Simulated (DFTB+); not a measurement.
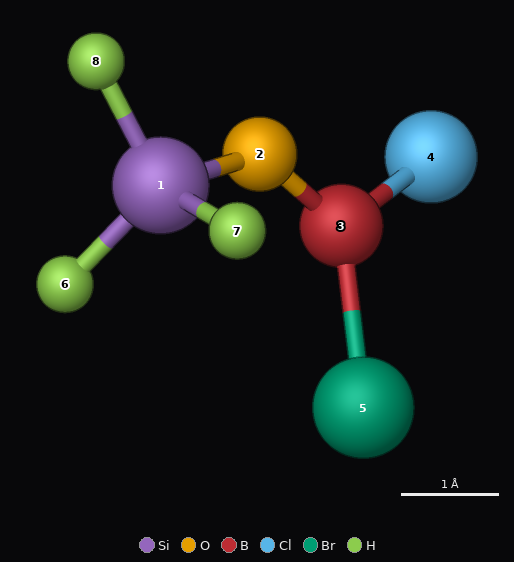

Fig. 1: The input geometry (ball-and-stick view, seen at a tilt; atoms are numbered from 1 in the order of the input). Bond lengths as drawn: B–Br 1.93 Å, B–Cl 1.75 Å, B–O 1.33 Å, H–Si 1.48 Å and O–Si 1.67 Å.

# Energy and gradient calculation of BSiH3BrClO

BSiH3BrClO, SMILES [SiH3]OB(Cl)Br, computed with GFN2-xTB, R-SCC, dispersion built in (DFTB+ 25.1).

The geometry comes from this level: PBE0-D4/def2-TZVP.

### Input file (dftb_in.hsd)
```
Geometry = GenFormat {
  <<< "mol.gen"
}

Hamiltonian = xTB {
  Method = "GFN2-xTB"
  Charge = 0
  SCCTolerance = 1e-07
}

Analysis {
  PrintForces = Yes
}

Options {
  WriteResultsTag = Yes
}

InputVersion = 25.1
```

### File mol.gen
```
8 C
Si O B Cl Br H
   1  1     -0.995100     -0.650000     -0.448800
   2  2     -0.137100      0.231600      0.680400
   3  3      1.076000      0.775100      0.691500
   4  4      1.640600      1.646900      2.097200
   5  5      2.246400      0.619500     -0.837800
   6  6     -1.171100      0.161300     -1.675000
   7  6     -0.267300     -1.904600     -0.747000
   8  6     -2.300500     -0.936800      0.183700
```

Machine: 1 thread of Intel Xeon @ 2.50GHz (Skylake/Cascade Lake), 32 GiB of memory available, shared host.

Run as:
```bash
dftb+ > run.log
```

### Log
```
|  DFTB+ development version (commit: a23bfb2)

Reading input file 'dftb_in.hsd'
Parser version: 14

--------------------------------------------------------------------------------

Processed input in HSD format written to 'dftb_pin.hsd'

Starting initialization...
--------------------------------------------------------------------------------
OpenMP threads:              1
Chosen random seed:          285656231
Current stacksize:           unlimited
Mode:                        Static calculation
Self consistent charges:     Yes
SCC-tolerance:                 0.100000E-06
Max. scc iterations:                    100
Shell resolved Hubbard:      Yes
Spin polarisation:           No
Nr. of up electrons:            15.000000
Nr. of down electrons:          15.000000
Periodic boundaries:         No
Electronic solver:           Relatively robust
Mixer:                       Broyden mixer
Mixing parameter:                  0.200000
Nr. of chrg. vec. in memory:            100
Max. SCC-cycles:                        100
tblite library version:      0.3.0
-> parametrization:          GFN2-xTB
-> repulsion:                Yes
-> dispersion:               Yes
-> halogen bonding:          No
-> electrostatics:           Yes
   -> isotropic:             Yes
   -> anisotropic:           Yes
   -> third-order:           Yes
Electronic temperature:              0.950045E-03 H      0.258520E-01 eV
Initial charges:             Set automatically (system chrg:   0.000E+00)
Included shells:            Si:  s, p, d
                             O:  s, p
                             B:  s, p
                            Cl:  s, p, d
                            Br:  s, p, d
                             H:  s
Extra options:
                             Mulliken analysis
                             Force calculation
Force type                   original

--------------------------------------------------------------------------------

***  Geometry step: 0

 iSCC Total electronic   Diff electronic      SCC error
    1   -0.17012783E+02    0.00000000E+00    0.16368585E+01
    2   -0.17326142E+02   -0.17012783E+02    0.11448985E+01
    3   -0.17403834E+02   -0.31335888E+00    0.71401587E+00
    4   -0.17401111E+02   -0.77691948E-01    0.25698434E+00
    5   -0.17411582E+02    0.27225612E-02    0.25079626E+00
    6   -0.17419121E+02   -0.10470342E-01    0.20241239E+00
    7   -0.17420820E+02   -0.75390646E-02    0.14812287E+00
    8   -0.17422576E+02   -0.16988345E-02    0.70609704E-01
    9   -0.17424322E+02   -0.17563861E-02    0.43339132E-01
   10   -0.17425025E+02   -0.17455994E-02    0.55691555E-01
   11   -0.17425744E+02   -0.70386717E-03    0.33474882E-01
   12   -0.17425638E+02   -0.71829517E-03    0.25946386E-01
   13   -0.17426291E+02    0.10576902E-03    0.78431212E-02
   14   -0.17426297E+02   -0.65313759E-03    0.39762283E-02
   15   -0.17426344E+02   -0.57797351E-05    0.39826580E-02
   16   -0.17426358E+02   -0.47071572E-04    0.84096482E-03
   17   -0.17426361E+02   -0.14328157E-04    0.41756774E-03
   18   -0.17426366E+02   -0.28242137E-05    0.22877879E-03
   19   -0.17426363E+02   -0.47090290E-05    0.14697339E-03
   20   -0.17426363E+02    0.26828998E-05    0.99328521E-04
   21   -0.17426363E+02    0.41081063E-06    0.52964687E-04
   22   -0.17426363E+02   -0.42885341E-06    0.12761667E-04
   23   -0.17426363E+02   -0.72092927E-07    0.12557251E-04
   24   -0.17426363E+02    0.13056003E-07    0.99876767E-05
   25   -0.17426363E+02   -0.38122259E-07    0.10944768E-05
   26   -0.17426363E+02    0.53099310E-07    0.12962662E-06
   27   -0.17426363E+02   -0.10288506E-07    0.32642502E-07

Total Energy:                      -17.3707527206 H         -472.6822 eV
Extrapolated to 0K:                -17.3707527206 H         -472.6822 eV
Total Mermin free energy:          -17.3707527206 H         -472.6822 eV
Force related energy:              -17.3707527206 H         -472.6822 eV

--------------------------------------------------------------------------------
--------------------------------------------------------------------------------
SCC                                    +       0.05 ( 85.8%)       0.08 ( 90.6%)
--------------------------------------------------------------------------------
Missing                                +       0.01 ( 14.2%)       0.01 (  9.4%)
Total                                  =       0.06 (100.0%)       0.09 (100.0%)
--------------------------------------------------------------------------------
```

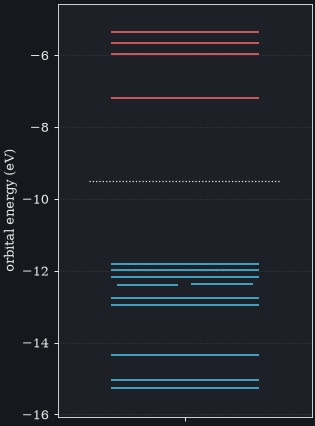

Fig. 2: Orbital energies near the frontier; the dotted line parts filled from empty levels, and levels within 0.02 eV of each other stand side by side. Highest filled −11.80 eV, lowest empty −7.19 eV, 4.61 eV apart.

### Key numbers

- outcome: converged
- Mermin free energy: −17.370753 hartree
- basis functions: 38
- largest force: 0.905 eV/Å
- HOMO: −11.80 eV
- LUMO: −7.19 eV
- dipole moment: 4.26 D
- peak memory: 0.071 GiB

### Notes

Settings chosen away from the usual ones: scf_conv.

The DFTB+ run behind this (8 atoms in its input) needed 0.14 s (wall time) on one thread of Intel Xeon Platinum 8259CL (Skylake/Cascade Lake). The machine was shared with other jobs.
